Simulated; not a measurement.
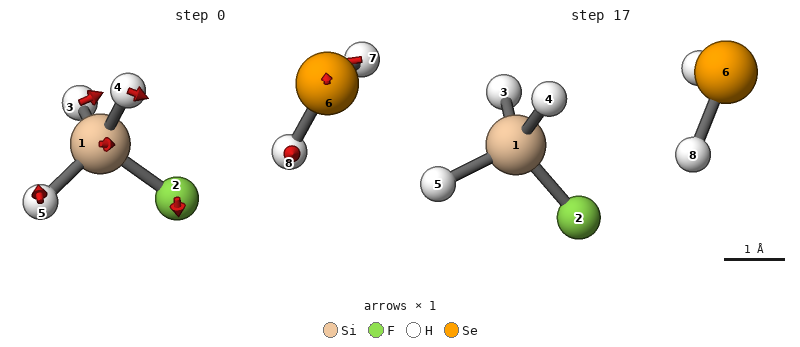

The structure of SiH$_{5}$SeF (coarse preliminary run) before (left) and after (right) a relaxation, at one scale. The red arrows give the displacements, at their true length.

Style: ball-and-stick. Shown at a tilt.

Level of theory: RKS PBE-D4/def2-SVP. Set-up: force threshold 0.03 eV/Å; at most 250 steps.

**What changed between the two?**

Over 17 geometry steps the energy falls by 5.46 kcal/mol. Largest force component: 1.1 eV/Å at the start, 0.011 eV/Å at the end. The forces were under the threshold at step 4 (counted from 0), but the run went on from there. H7 moves most after the best rigid fit: 1.06 Å. By element the largest moves are H 1.06 Å, F 0.37 Å, Si 0.31 Å, Se 0.20 Å. Near-neighbour distances that change, for instance: Se6–H8 1.431 → 1.485 Å, Se6–H7 1.439 → 1.484 Å, Si1–H3 1.454 → 1.499 Å, Si1–F2 1.614 → 1.650 Å. Among the angles between lasting bonds that change: F2–Si1–H3 104.6° → 108.9°, H3–Si1–H5 113.7° → 110.1°, F2–Si1–H5 103.8° → 106.9°. Cost: 14 s on 4 threads of Arm Neoverse V1, with other jobs on the host.

Limits of the set-up: the start holds two separate molecules, 2.5 Å apart at their closest, whose relative position is a soft coordinate.
